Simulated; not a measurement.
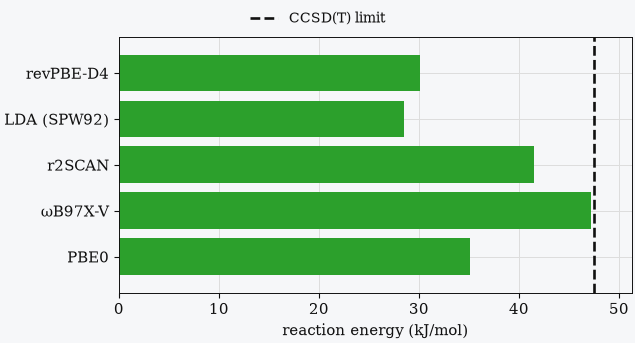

Electronic reaction energy of Si₂H₃OBr ([SiH3]O[Si]Br) [singlet] + BH₃SO (OBS) → BSiH₅SO (OBS[SiH3]) + SiHOBr (O[Si]Br) [singlet] (SMILES in brackets) at several levels (functionals in def2-TZVPP unless a basis is named), isolated molecules at PBE0-D4 triple-zeta geometries, minima by their frequencies, no zero-point or thermal terms. The line is frozen-core CCSD(T) at the basis limit (MP2 extrapolated from triple and quadruple zeta, plus CCSD(T) less MP2 in a smaller set). No dispersion term is added to r2SCAN and PBE0.

> What range do the values span, the line included?

From 28.5 kJ/mol (LDA (SPW92)) to 47.5 kJ/mol (CCSD(T) limit).

> Which level comes closest to the line (CCSD(T) limit), and which misses most?

Closest ωB97X-V (47.2 kJ/mol), against 47.5 kJ/mol; farthest LDA (SPW92) (28.5 kJ/mol).

Caveats: no scalar relativity up to krypton; outer-core shells are correlated without core-valence functions, which makes the correlated values less sure; one conformer of each flexible molecule.
